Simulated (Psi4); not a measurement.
**Single-point calculation of CHP**

CHP (methylidynephosphane), computed with M06-L/6-311+G**, RKS (Psi4 1.11).

The geometry comes from this level: GFN2-xTB.

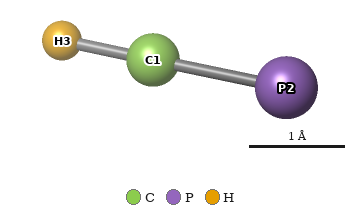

Fig. 1: The structure as given in the input (ball-and-stick view, seen at a tilt; atoms are numbered from 1 in the order of the input). Bond lengths as drawn: C–H 1.06 Å and C–P 1.55 Å.

Summary

```csv
quantity,value
outcome,converged
total energy,−380.000581 hartree
basis functions,58
HOMO,−7.23 eV
LUMO,−2.10 eV
dipole moment,0.24 D
hardware,"1 thread of Intel Xeon @ 2.90GHz (Ice Lake), 16 GiB of memory available, shared host"
wall time,8.1 s
peak memory,0.82 GiB
```

Input file (job.py)
```python
import psi4

psi4.set_memory(1600000000)
psi4.set_num_threads(1)
psi4.set_output_file('chp.out', False)

geom = psi4.geometry("""
0 1
C     -0.137100     0.059840    -0.066440
P      1.149220    -0.512680     0.574210
H     -1.012120     0.452840    -0.507770
symmetry c1
""")

options = {'puream': True, 'scf_type': 'df', 'dft_radial_points': 99, 'dft_spherical_points': 590, 'df_basis_scf': 'cc-pvdz-jkfit'}
psi4.set_options(options)

result = psi4.energy("m06-l/6-311+G**", molecule=geom)
print(f'm06-l/6-311+G** energy: {result:.10f} Eh')
for k, v in sorted(psi4.core.scalar_variables().items()):
    print(f'{k:45s} {v:18.10f}')
```

Run as:
```bash
python job.py
```

The program's output
```
Psi4 1.11 release

   => Loading Basis Set <=

    Name: 6-311+G**
    Role: ORBITAL
    Keyword: BASIS

         ---------------------------------------------------------
                                   SCF
                              RKS Reference
                        1 Threads,   1525 MiB Core
         ---------------------------------------------------------

  ==> Geometry <==

    Molecular point group: c1
    Full point group: Cs

    Geometry (in Angstrom), charge = 0, multiplicity = 1:

       Center              X                  Y                   Z               Mass
    ------------   -----------------  -----------------  -----------------  -----------------
         C            0.584046131577     0.890790490798    -0.000000000000    12.000000000000
         P           -0.264267812889    -0.402729577436     0.000000000000    30.973761998420
         H            1.167677646131     1.770708341805    -0.000000000000     1.007825032230

  Running in c1 symmetry.

  Rotational constants: A = 695311.22979  B =      0.66536  C =      0.66536 [cm^-1]
  Rotational constants: A = 20844906265.38886  B =  19946.86068  C =  19946.84160 [MHz]
  Nuclear repulsion =   36.845191637469398

  Charge       = 0
  Multiplicity = 1
  Electrons    = 22
  Nalpha       = 11
  Nbeta        = 11

  ==> Algorithm <==

  SCF Algorithm Type is DF.
  DIIS enabled.
  MOM disabled.
  Fractional occupation disabled.
  Guess Type is SAD.
  Energy threshold   = 1.00e-06
  Density threshold  = 1.00e-06
  Integral threshold = 1.00e-12

  ==> Primary Basis <==

  Basis Set: 6-311+G**
    Blend: 6-311+G**
    Number of shells: 28
    Number of basis functions: 58
    Number of Cartesian functions: 60
    Spherical Harmonics?: true
    Max angular momentum: 2

  ==> DFT Potential <==

   => LibXC <=

    Version 7.1.2

   => Composite Functional: M06-L <=

    M06-L Meta-GGA XC Functional

    Deriv               =              1
    GGA                 =           TRUE
    Meta                =           TRUE

    Exchange Hybrid     =          FALSE
    MP2 Hybrid          =          FALSE

   => Exchange Functionals <=

    1.0000   XC_MGGA_X_M06_L

   => Correlation Functionals <=

    1.0000   XC_MGGA_C_M06_L

   => LibXC Density Thresholds  <==

    XC_MGGA_C_M06_L:  1.00E-12
    XC_MGGA_X_M06_L:  1.00E-15

   => Molecular Quadrature <=

    Radial Scheme          =       TREUTLER
    Pruning Scheme         =           NONE
    Nuclear Scheme         =       TREUTLER

    Blocking Scheme        =         OCTREE
    BS radius alpha        =              1
    Pruning alpha          =              1
    Radial Points          =             99
    Spherical Points       =            590
    Total Points           =         170522
    Total Blocks           =           1341
    Max Points             =            256
    Max Functions          =             58
    Weights Tolerance      =       1.00E-15

   => Loading Basis Set <=

    Name: CC-PVDZ-JKFIT
    Role: JKFIT
    Keyword: DF_BASIS_SCF

  ==> Integral Setup <==

  DFHelper Memory: AOs need 0.006 GiB; user supplied 0.517 GiB.
  SCF_SUBTYPE=INCORE selected. In-core MEM_DF algorithm will be used.
  Using in-core AOs.

  ==> MemDFJK: Density-Fitted J/K Matrices <==

    J tasked:                   Yes
    K tasked:                    No
    wK tasked:                   No
    Memory [MiB]:               528
    Algorithm:                 Core
    Schwarz Cutoff:           1E-12
    Mask sparsity (%):       0.0595
    Fitting Condition:        1E-10

   => Auxiliary Basis Set <=

  Basis Set: CC-PVDZ-JKFIT
    Blend: CC-PVDZ-JKFIT
    Number of shells: 69
    Number of basis functions: 205
    Number of Cartesian functions: 236
    Spherical Harmonics?: true
    Max angular momentum: 3

  Cached 100.0% of DFT collocation blocks in 0.601 [GiB].

  Minimum eigenvalue in the overlap matrix is 1.5214018005E-03.
  Reciprocal condition number of the overlap matrix is 2.7599300258E-04.
    Using symmetric orthogonalization.

  ==> Pre-Iterations <==

  SCF Guess: Superposition of Atomic Densities via on-the-fly atomic UHF (no occupation information).

   -------------------------
    Irrep   Nso     Nmo
   -------------------------
     A         58      58
   -------------------------
    Total      58      58
   -------------------------

  ==> Iterations <==

                           Total Energy        Delta E     RMS |[F,P]|

   @DF-RKS iter SAD:  -379.53239364931704   -3.79532e+02   0.00000e+00
   @DF-RKS iter   1:  -379.56714436457645   -3.47507e-02   1.58035e-02 ADIIS/DIIS
   @DF-RKS iter   2:  -378.06761303065525    1.49953e+00   2.46148e-02 ADIIS/DIIS
   @DF-RKS iter   3:  -379.95412229409271   -1.88651e+00   4.65040e-03 ADIIS/DIIS
   @DF-RKS iter   4:  -379.98153274432508   -2.74105e-02   3.09617e-03 ADIIS/DIIS
   @DF-RKS iter   5:  -380.00018081323367   -1.86481e-02   4.60784e-04 ADIIS/DIIS
   @DF-RKS iter   6:  -380.00057336914585   -3.92556e-04   6.78511e-05 DIIS
   @DF-RKS iter   7:  -380.00058120305772   -7.83391e-06   3.59780e-06 DIIS
   @DF-RKS iter   8:  -380.00058123424373   -3.11860e-08   8.66174e-07 DIIS
  Energy and wave function converged.

  ==> Post-Iterations <==

   Electrons on quadrature grid:
      Ntotal   =   21.9999999991 ; deviation = -9.278e-10

    Orbital Energies [Eh]
    ---------------------

    Doubly Occupied:

       1A    -76.754480     2A    -10.083562     3A     -6.512186
       4A     -4.622213     5A     -4.622213     6A     -4.619291
       7A     -0.679749     8A     -0.511556     9A     -0.334043
      10A     -0.265714    11A     -0.265714

    Virtual:

      12A     -0.077091    13A     -0.077089    14A      0.012596
      15A      0.033520    16A      0.051278    17A      0.051298
      18A      0.065765    19A      0.108240    20A      0.108848
      21A      0.108857    22A      0.155873    23A      0.216008
      24A      0.316874    25A      0.316882    26A      0.366013
      27A      0.495020    28A      0.563792    29A      0.563794
      30A      0.656279    31A      0.656289    32A      0.660474
      33A      0.660731    34A      0.662001    35A      0.683486
      36A      0.828799    37A      1.164022    38A      1.271917
      39A      1.271953    40A      1.351756    41A      1.351760
      42A      1.645993    43A      1.645995    44A      1.706146
      45A      1.932603    46A      2.045724    47A      2.045764
      48A      2.620973    49A      2.799995    50A      2.800001
      51A      2.962102    52A      3.382823    53A      6.959250
      54A     13.973184    55A     13.973185    56A     14.290769
      57A     23.874765    58A    163.693415

    Final Occupation by Irrep:
              A
    DOCC [    11 ]
    NA   [    11 ]
    NB   [    11 ]

  @DF-RKS Final Energy:  -380.00058123424373

   => Energetics <=

    Nuclear Repulsion Energy =             36.8451916374693980
    One-Electron Energy =                -596.7604447476736595
    Two-Electron Energy =                 208.8810560012878739
    DFT Exchange-Correlation Energy =     -28.9663841253273660
    Empirical Dispersion Energy =           0.0000000000000000
    VV10 Nonlocal Energy =                  0.0000000000000000
    Total Energy =                       -380.0005812342437252

Computation Completed

Properties will be evaluated at   0.000000,   0.000000,   0.000000 [a0]

Properties computed using the SCF density matrix

 Multipole Moments:

 ------------------------------------------------------------------------------------
     Multipole            Electronic (a.u.)      Nuclear  (a.u.)        Total (a.u.)
 ------------------------------------------------------------------------------------

 L = 1.  Multiply by 2.5417464519 to convert [e a0] to [Debye]
 Dipole X            :         -1.2841083            1.3378075            0.0536992
 Dipole Y            :         -1.9535855            2.0305251            0.0769396
 Dipole Z            :         -0.0000000           -0.0000000           -0.0000000
 Magnitude           :                                                    0.0938259

 ------------------------------------------------------------------------------------

	total time  =          7 seconds =       0.12 minutes
```

Standard output
```
m06-l/6-311+G** energy: -380.0005812342 Eh
CURRENT ENERGY                                   -380.0005812342
CURRENT REFERENCE ENERGY                         -380.0005812342
DD SOLVATION ENERGY                                 0.0000000000
DFT FUNCTIONAL TOTAL ENERGY                      -380.0005812342
DFT TOTAL ENERGY                                 -380.0005812342
DFT VV10 ENERGY                                     0.0000000000
DFT XC ENERGY                                     -28.9663841253
GRID ELECTRONS ALPHA                               10.9999999995
GRID ELECTRONS BETA                                10.9999999995
GRID ELECTRONS TOTAL                               21.9999999991
NUCLEAR REPULSION ENERGY                           36.8451916375
ONE-ELECTRON ENERGY                              -596.7604447477
PCM POLARIZATION ENERGY                             0.0000000000
PE ENERGY                                           0.0000000000
SCF ITERATION ENERGY                             -380.0005812342
SCF ITERATIONS                                      8.0000000000
SCF TOTAL ENERGY                                 -380.0005812342
TWO-ELECTRON ENERGY                               208.8810560013
XC GRID RADIAL POINTS                              99.0000000000
XC GRID SPHERICAL POINTS                          590.0000000000
XC GRID TOTAL POINTS                           170522.0000000000
```

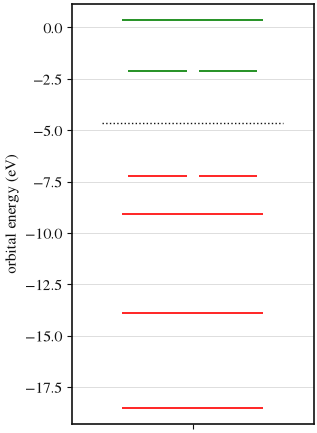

Fig. 2: Orbital energies near the frontier; the dotted line parts filled from empty levels, and levels within 0.02 eV of each other stand side by side. Highest filled −7.23 eV, lowest empty −2.10 eV, 5.13 eV apart.
